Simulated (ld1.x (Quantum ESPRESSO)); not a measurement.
# As: generating and testing a PAW potential

Task: generate the file, and judge it by its errors in other configurations, its logarithmic derivatives, its ghosts and its cutoff.

Method: ld1.x (Quantum ESPRESSO) 7.5, PBE, scalar-relativistic.

### 1 The atom and the settings

The settings as typed:

```
element                 : arsenic (As, Z = 33)
type                    : PAW
frozen core             : [Ar] 3d10
valence charge          : 5
reference configuration : 4s2 4p1 (charge +2)
partial waves           : 4s (bound): rcut 1.60, rcutus 2.14 bohr; 4s channel at -1.3 Ry: rcut 1.60, rcutus 2.14 bohr; 4p (bound): rcut 1.30, rcutus 1.75 bohr; 4p channel at 1.3 Ry: rcut 1.30, rcutus 1.75 bohr; 4d channel at 0.4 Ry: rcut 1.15, rcutus 1.45 bohr; 4d channel at 1.55 Ry: rcut 1.15, rcutus 1.45 bohr
local potential         : all-electron potential smoothed inside 1.50 bohr (lloc = -1)
core correction         : Bessel-smoothed model core inside 1.35 bohr
augmentation charge     : PSQ, inside the norm-conserving radii
```

The nodes and maxima of the atom's own shells, from an earlier all-electron run, set the scale for the radii.

All-electron outer shells of the reference configuration (PBE, scalar-relativistic, ld1.x):

```csv
shell,level (eV),outermost node (bohr),outermost maximum (bohr)
4s,-33.45,0.73,1.57
4p,-22.67,0.77,1.83
4d,-9.95,0.92,2.87
4f,-4.10,–,5.63
```

### 2 Generating the potential

Input file As.in:

```
 &input
   title='As', zed=33., rel=1, dft='PBE', iswitch=3,
   config='[Ar] 3d10 4s2 4p1 4d-2',
   nld=3, rlderiv=2.35, eminld=-4.0, emaxld=5.0, deld=0.02
 /
 &inputp
   pseudotype=3, lpaw=.true., tm=.true., lloc=-1, rcloc=1.50,
   nlcc=.true., new_core_ps=.true., rcore=1.35,
   which_augfun='PSQ', rmatch_augfun_nc=.true.,
   file_pseudopw='As.UPF', file_wfcaegen='ae.wfc', file_wfcncgen='nc.wfc', file_beta='beta', file_chi='chi', file_wfcusgen='us.wfc'
 /
6
4S  1  0   2.00   0.00  1.60  2.14  0.0
4S  1  0   0.00  -1.30  1.60  2.14  0.0
4P  2  1   1.00   0.00  1.30  1.75  0.0
4P  2  1   0.00   1.30  1.30  1.75  0.0
4D  3  2  -2.00   0.40  1.15  1.45  0.0
4D  3  2  -2.00   1.55  1.15  1.45  0.0
 &test
   configts(1)='4s2 4p1'
 /
```

Command:

```bash
$ ld1.x < As.in > As.out
```

What the program wrote to As.out (without the banner and most projector matrices):

```text
     Program LD1 v.7.5
     --------------------------- All-electron run ----------------------------

     As
     scalar relativistic calculation

     atomic number is 33.00
     dft =PBE   lsd =0 sic =0 latt =0  beta=0.20 tr2=1.0E-14
     Exchange-correlation= PBE
                           (   1   4   3   4   0   0   0)
     mesh =1209 r(mesh) =  99.83237 a.u. xmin = -7.00 dx = 0.01250
     1 Ry =  13.60569312 eV, c = 137.03599908

     n l     nl                  e(Ry)          e(Ha)          e(eV)
     1 0     1S 1( 2.00)      -862.9649      -431.4824    -11741.2351
     2 0     2S 1( 2.00)      -110.8521       -55.4261     -1508.2202
     2 1     2P 1( 6.00)       -97.3963       -48.6981     -1325.1437
     3 0     3S 1( 2.00)       -15.5570        -7.7785      -211.6632
     3 1     3P 1( 6.00)       -11.3946        -5.6973      -155.0309
     3 2     3D 1(10.00)        -4.5524        -2.2762       -61.9382
     4 0     4S 1( 2.00)        -2.4583        -1.2292       -33.4470
     4 1     4P 1( 1.00)        -1.6661        -0.8331       -22.6685

     final scf error:  2.3E-15 reached in  22 iterations

     Etot =   -4519.627442 Ry,   -2259.813721 Ha,  -61492.664003 eV

     Ekin =    4606.782096 Ry,    2303.391048 Ha,   62678.463489 eV
     Encl =  -10846.304000 Ry,   -5423.152000 Ha, -147571.483744 eV
     Eh   =    1885.989507 Ry,     942.994754 Ha,   25660.194466 eV
     Exc  =    -166.095045 Ry,     -83.047523 Ha,   -2259.838214 eV

     normalization and overlap integrals

     s(1S/1S) =  1.000000  <r> =   0.0455  <r2> =    0.0028  r(max) =   0.0296
     s(2S/2S) =  1.000000  <r> =   0.2027  <r2> =    0.0485  r(max) =   0.1701
     s(2P/2P) =  1.000000  <r> =   0.1772  <r2> =    0.0385  r(max) =   0.1358
     s(3S/3S) =  1.000000  <r> =   0.5982  <r2> =    0.4123  r(max) =   0.5239
     s(3P/3P) =  1.000000  <r> =   0.6169  <r2> =    0.4472  r(max) =   0.5239
     s(3D/3D) =  1.000000  <r> =   0.6752  <r2> =    0.5747  r(max) =   0.4740
     s(4S/4S) =  1.000000  <r> =   1.8077  <r2> =    3.7148  r(max) =   1.5738
     s(4P/4P) =  1.000000  <r> =   2.1460  <r2> =    5.2768  r(max) =   1.8285

     ------------------------ End of All-electron run ------------------------

     --------------------- Generating PAW atomic setup --------------------

      Generating local potential from pseudized AE potential:
      Matching radius rcloc =   1.5000

      Local pseudo, rcloc= 1.497 Estimated cut-off energy=    10.36 Ry

      Computing core charge for nlcc:

       r > 1.35 : true rho core
      Core charge pseudized with two Bessel functions
      Integrated core pseudo-charge :   7.92
      Wfc-us  4S rcutus= 2.124  Estimated cut-off energy=    10.97 Ry
      Wfc-us  4S rcutus= 2.124  Estimated cut-off energy=    14.98 Ry
      Wfc-us  4P rcutus= 1.739  Estimated cut-off energy=    24.48 Ry
      Wfc-us  4P rcutus= 1.739  Estimated cut-off energy=    30.74 Ry
      Wfc-us  4D rcutus= 1.460  Estimated cut-off energy=    48.50 Ry
      Wfc-us  4D rcutus= 1.460  Estimated cut-off energy=    49.96 Ry

     Required augmentation: PSQ   radius:    2.140000

     Q pseudized with Bessel functions
     Expected ecutrho=     298.4054 due to l1=  2   l2=  2

     Estimated PAW energy = -173.736827 Ryd

     The PAW screened D coefficients
     4.74875     3.41267     0.00000     0.00000     0.00000     0.00000
     3.41267     2.46890     0.00000     0.00000     0.00000     0.00000
     0.00000     0.00000     0.76115     0.86100     0.00000     0.00000
     0.00000     0.00000     0.86100     0.98892     0.00000     0.00000
     0.00000     0.00000     0.00000     0.00000     0.40318     0.47560
     0.00000     0.00000     0.00000     0.00000     0.47560     0.53261

     The PAW descreened D coefficients (US)
     0.81386     0.51682     0.00000     0.00000     0.00000     0.00000
     0.51682     0.32857     0.00000     0.00000     0.00000     0.00000
     0.00000     0.00000     0.69907     0.67853     0.00000     0.00000
     0.00000     0.00000     0.67853     0.65966     0.00000     0.00000
     0.00000     0.00000     0.00000     0.00000     2.04019     1.93356
     0.00000     0.00000     0.00000     0.00000     1.93356     1.82522

     ------------------- End of pseudopotential generation -------------------

     [... the all-electron block is printed once more ...]


     Computing logarithmic derivative in   2.36260
     Computing logarithmic derivative in   2.36260
     Computing the partial wave expansion
     R is outside the sphere for l=    0 j= 0.00
     R is outside the sphere for l=    0 j= 0.00
     R is outside the sphere for l=    1 j= 0.00
     R is outside the sphere for l=    1 j= 0.00
     R is outside the sphere for l=    2 j= 0.00
     R is outside the sphere for l=    2 j= 0.00

     ---------------------- Testing the pseudopotential ----------------------

     As
     scalar relativistic calculation

     atomic number is 33.00   valence charge is  5.00
     dft = SLA  PW   PBX  PBC   lsd =0 sic =0 latt =0  beta=0.20 tr2=1.0E-14
     mesh =1209 r(mesh) =  99.83237 xmin = -7.00 dx = 0.01250

     n l     nl             e AE (Ry)        e PS (Ry)    De AE-PS (Ry)
     1 0     4S   1( 2.00)       -2.45831       -2.45831        0.00000
     2 1     4P   1( 1.00)       -1.66610       -1.66611        0.00000

     eps = 3.2E-16  iter =  3

     Etot =   -4519.627442 Ry,   -2259.813721 Ha,  -61492.664003 eV
     Etotps =  -173.736834 Ry,     -86.868417 Ha,   -2363.810043 eV

     Ekin =      19.271511 Ry,       9.635755 Ha,     262.202259 eV
     Encl =     -31.141867 Ry,     -15.570934 Ha,    -423.706687 eV
     Ehrt =       4.228566 Ry,       2.114283 Ha,      57.532568 eV
     Ecxc =    -166.095043 Ry,     -83.047521 Ha,   -2259.838182 eV
     (Ecc =     -13.591623 Ry,      -6.795811 Ha,    -184.923448 eV)

     ---------------------- End of pseudopotential test ----------------------
```

Wall time 1.9 s (1 thread, shared host). This counts the later configuration tests of the new file too.

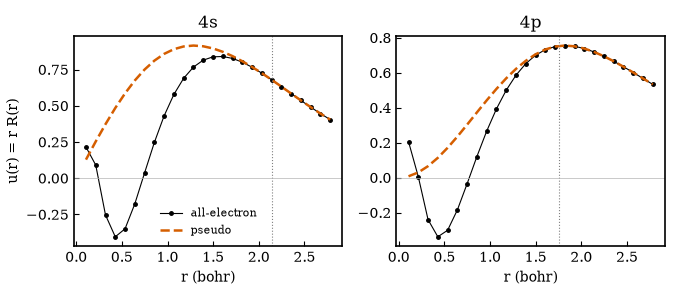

All-electron and pseudo partial waves (4s, 4p), with the matching radii dotted. The curves join 26 sampled radii, too few to resolve the innermost nodes.

### 3 Configuration tests

Input file As.test.in:

```
 &input
   title='As', zed=33., rel=1, dft='PBE', iswitch=2,
   config='[Ar] 3d10 4s2 4p1 4d-2'
 /
 &test
   file_pseudo='As.UPF', nconf=8,
   configts(1)='4s2 4p1',
   configts(2)='4s2 4p3',
   configts(3)='4s2 4p2',
   configts(4)='4s2 4p0',
   configts(5)='4s2 4p2.5',
   configts(6)='4s1 4p4',
   configts(7)='4s1 4p3',
   configts(8)='4s1 4p0'
 /
```

Command:

```bash
$ ld1.x < As.test.in > As.test.out
```

As.test.out, the pseudopotential blocks:

```text
     ---------------------- Testing the pseudopotential ----------------------

     As
     scalar relativistic calculation

     atomic number is 33.00   valence charge is  5.00
     dft =SLA  PW   PBX  PBC   lsd =0 sic =0 latt =0  beta=0.20 tr2=1.0E-14
     mesh =1209 r(mesh) =  99.83237 xmin = -7.00 dx = 0.01250

     n l     nl             e AE (Ry)        e PS (Ry)    De AE-PS (Ry)
     1 0     4S   1( 2.00)       -2.45831       -2.45831        0.00000
     2 1     4P   1( 1.00)       -1.66610       -1.66611        0.00000

     eps = 3.2E-16  iter =  3

     Etot =   -4519.627442 Ry,   -2259.813721 Ha,  -61492.664003 eV
     Etotps =  -173.736834 Ry,     -86.868417 Ha,   -2363.810043 eV

     Ekin =      19.271511 Ry,       9.635755 Ha,     262.202259 eV
     Encl =     -31.141867 Ry,     -15.570934 Ha,    -423.706687 eV
     Ehrt =       4.228566 Ry,       2.114283 Ha,      57.532568 eV
     Ecxc =    -166.095043 Ry,     -83.047521 Ha,   -2259.838182 eV
     (Ecc =     -13.591623 Ry,      -6.795811 Ha,    -184.923448 eV)

     ---------------------- End of pseudopotential test ----------------------

     ---------------------- Testing the pseudopotential ----------------------

     As
     [...]
     n l     nl             e AE (Ry)        e PS (Ry)    De AE-PS (Ry)
     1 0     4S   1( 2.00)       -1.06528       -1.06247       -0.00282
     2 1     4P   1( 3.00)       -0.38182       -0.38102       -0.00080

     eps = 5.5E-15  iter =  9

     Etot =   -4521.616832 Ry,   -2260.808416 Ha,  -61519.731037 eV
     Etotps =  -175.724366 Ry,     -87.862183 Ha,   -2390.851798 eV
     dEtot_ae =      -1.989390 Ry
     dEtot_ps =      -1.987532 Ry,   Delta E=      -0.001858 Ry

     [...]
     ---------------------- End of pseudopotential test ----------------------

     ---------------------- Testing the pseudopotential ----------------------

     As
     [...]
     n l     nl             e AE (Ry)        e PS (Ry)    De AE-PS (Ry)
     1 0     4S   1( 2.00)       -1.71657       -1.71377       -0.00280
     2 1     4P   1( 2.00)       -0.98044       -0.97903       -0.00141

     eps = 2.9E-16  iter =  9

     Etot =   -4520.944389 Ry,   -2260.472195 Ha,  -61510.581986 eV
     Etotps =  -175.053023 Ry,     -87.526511 Ha,   -2381.717708 eV
     dEtot_ae =      -1.316947 Ry
     dEtot_ps =      -1.316189 Ry,   Delta E=      -0.000758 Ry

     [...]
     ---------------------- End of pseudopotential test ----------------------

     ---------------------- Testing the pseudopotential ----------------------

     As
     [...]
     n l     nl             e AE (Ry)        e PS (Ry)    De AE-PS (Ry)
     1 0     4S   1( 2.00)       -3.26556       -3.27341        0.00785  !
     2 1     4P   1( 0.00)       -2.41608       -2.42168        0.00560  !

     eps = 8.7E-15  iter =  8

     Etot =   -4517.591313 Ry,   -2258.795657 Ha,  -61464.961066 eV
     Etotps =  -171.698051 Ry,     -85.849026 Ha,   -2336.070993 eV
     dEtot_ae =       2.036128 Ry
     dEtot_ps =       2.038783 Ry,   Delta E=      -0.002654 Ry

     [...]
     ---------------------- End of pseudopotential test ----------------------

     ---------------------- Testing the pseudopotential ----------------------

     As
     [...]
     n l     nl             e AE (Ry)        e PS (Ry)    De AE-PS (Ry)
     1 0     4S   1( 2.00)       -1.37738       -1.37434       -0.00304
     2 1     4P   1( 2.50)       -0.66826       -0.66702       -0.00124

     eps = 7.6E-15  iter = 11

     Etot =   -4521.355539 Ry,   -2260.677769 Ha,  -61516.175960 eV
     Etotps =  -175.463550 Ry,     -87.731775 Ha,   -2387.303209 eV
     dEtot_ae =      -1.728097 Ry
     dEtot_ps =      -1.726716 Ry,   Delta E=      -0.001381 Ry

     [...]
     ---------------------- End of pseudopotential test ----------------------

     ---------------------- Testing the pseudopotential ----------------------

     As
     [...]
     n l     nl             e AE (Ry)        e PS (Ry)    De AE-PS (Ry)
     1 0     4S   1( 1.00)       -1.12970       -1.12831       -0.00140
     2 1     4P   1( 4.00)       -0.42908       -0.42860       -0.00049

     eps = 2.0E-16  iter =  9

     Etot =   -4520.924689 Ry,   -2260.462344 Ha,  -61510.313946 eV
     Etotps =  -175.033625 Ry,     -87.516813 Ha,   -2381.453790 eV
     dEtot_ae =      -1.297247 Ry
     dEtot_ps =      -1.296791 Ry,   Delta E=      -0.000455 Ry

     [...]
     ---------------------- End of pseudopotential test ----------------------

     ---------------------- Testing the pseudopotential ----------------------

     As
     [...]
     n l     nl             e AE (Ry)        e PS (Ry)    De AE-PS (Ry)
     1 0     4S   1( 1.00)       -1.78309       -1.78244       -0.00065
     2 1     4P   1( 3.00)       -1.03360       -1.03319       -0.00041

     eps = 9.2E-15  iter = 13

     Etot =   -4520.201533 Ry,   -2260.100767 Ha,  -61500.474919 eV
     Etotps =  -174.310932 Ry,     -87.155466 Ha,   -2371.621054 eV
     dEtot_ae =      -0.574092 Ry
     dEtot_ps =      -0.574099 Ry,   Delta E=       0.000007 Ry

     [...]
     ---------------------- End of pseudopotential test ----------------------

     ---------------------- Testing the pseudopotential ----------------------

     As
     [...]
     n l     nl             e AE (Ry)        e PS (Ry)    De AE-PS (Ry)
     1 0     4S   1( 1.00)       -4.18762       -4.21590        0.02829  !
     2 1     4P   1( 0.00)       -3.27438       -3.29599        0.02161  !

     eps = 5.5E-15  iter =  8

     Etot =   -4513.868824 Ry,   -2256.934412 Ha,  -61414.314022 eV
     Etotps =  -167.957991 Ry,     -83.978996 Ha,   -2285.184887 eV
     dEtot_ae =       5.758617 Ry
     dEtot_ps =       5.778842 Ry,   Delta E=      -0.020225 Ry

     [...]
     ---------------------- End of pseudopotential test ----------------------
```

Excitation and ionisation energies from 4s2 4p1, with the error of the potential.

```csv
valence configuration,charge,ΔE all-electron (eV),error AE − PS (meV)
4s2 4p3,0,-27.067,-25
4s2 4p2,+1,-17.918,-10
4s2 4p0,+3,27.703,-36
4s2 4p2.5,+0.5,-23.512,-19
4s1 4p4,0,-17.650,-6.2
4s1 4p3,+1,-7.811,+0.1
4s1 4p0,+4,78.350,-275
```

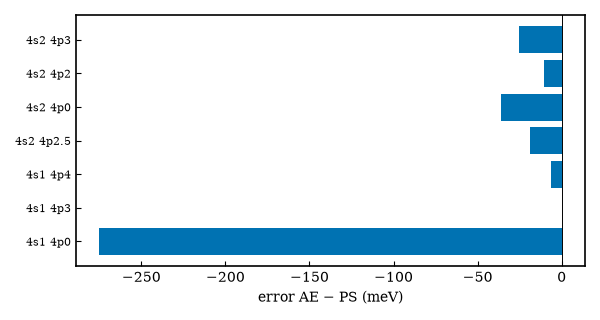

Error of the potential in each test configuration.

### 4 Scattering by logarithmic derivatives

Taken from the files of the generation run. The phase is arctan(r·u′/u) with u = r·R, unwrapped, with energies in Ry. A pole is an energy at which the radial function vanishes at the test radius. The pseudo phase is shifted by a multiple of π to meet the all-electron one at the reference energy. Levels narrower than the energy grid can be missing from the poles. Where the grid stepped over a known ghost or core level, its pole and its step of π were put in at the level's energy. The last column is the largest difference on the grid between −1 and +1 Ry.

```tsv
channel	radius (bohr)	reference (Ry)	poles AE	poles PS	window around the reference with phases within 0.05 rad (Ry)	largest difference near zero (rad)
s	2.36	-2.46	-1.40	-1.40, 2.43	below 1.3	0.011
p	2.36	-1.67	-0.09	-0.09	the whole range	0.000
d	2.36	0.40	2.20	-3.98, 2.20	above -3.9	0.000
```

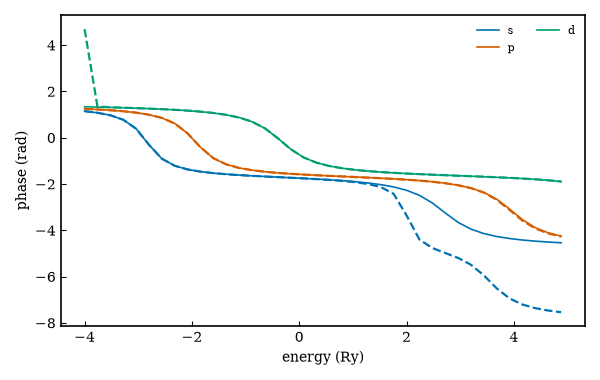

All-electron (solid) and pseudo (dashed) phases against energy.

### 5 Plane-wave convergence, by spherical Bessel functions

A separate test, outside the generator: the pseudo-atom's Hamiltonian at the reference potential is diagonalised in spherical Bessel functions j_l(qr) that vanish at 20 bohr, with q² up to the cutoff.

All-electron valence levels (Ry): 4s -2.4583, 4p -1.6661. The lowest levels of each channel (Ry) by cutoff; the last column sums, over occupied levels, occupation times the distance from the level at 400 Ry. A positive value at high cutoff is not a bound level.

| cutoff (Ry) | s #1 | p #1 | d #1 | f #1 | Σ f·Δε (mRy) |
| --- | --- | --- | --- | --- | --- |
| 8 | -2.4575 | -1.6638 | -0.7415 | -0.2998 | 4.0 |
| 10 | -2.4580 | -1.6657 | -0.7427 | -0.3002 | 1.1 |
| 12 | -2.4581 | -1.6659 | -0.7429 | -0.3003 | 0.6 |
| 15 | -2.4582 | -1.6659 | -0.7430 | -0.3005 | 0.4 |
| 18 | -2.4583 | -1.6659 | -0.7433 | -0.3005 | 0.3 |
| 400 | -2.4583 | -1.6661 | -3.9818 | -0.3006 | 0.0 |

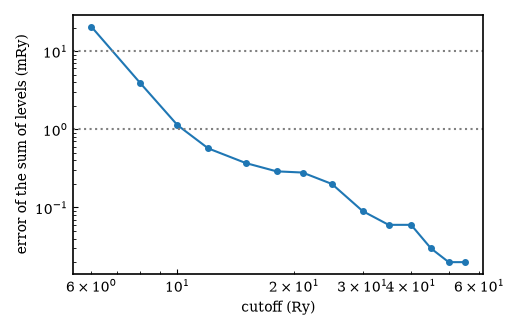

Occupation-weighted error of the valence levels against the cutoff; the dotted lines mark 10 and 1 mRy.

The sum stays within 10 mRy from 8 Ry and within 1 mRy from 12 Ry. The sum leaves out empty levels, which can need more. Ghost test: ghost state, bound below the all-electron valence or empty levels of the same l: d at -54.2 eV.

### 6 Summary of results

| quantity | value |
| --- | --- |
| cutoffs for 10 and 1 mRy, occupied levels | 8 Ry and 12 Ry |
| bound ghosts | d at -54.18 eV |
| largest test error (AE − PS) | -275 meV, for 4s1 4p0 |
| largest phase difference near zero energy, channels read | 0.011 rad |
| lowest eigenvalue of the overlap (Bessel basis) | 0.309 (s) |
| density cutoff estimated by the generator | 298 Ry |

In words: A bound ghost (d) makes it unfit for use: electrons can fall into a state that the atom doesn't have. The worst unpolarised test, 4s1 4p0, is off by 275 meV on 78.3 eV; by total energies transferability rates as poor. That test lies far up in energy; among those under 40 eV, nearer to bonding, the largest error is 36 meV. It counts as soft on the atom at that tolerance, with 8 Ry needed at the looser tolerance. The slowest occupied level is 4p: taken alone it needs 10 Ry to come within 1 mRy, against 8 Ry for 4s. Near zero energy the phases of the channels with partial waves agree within 0.011 rad.
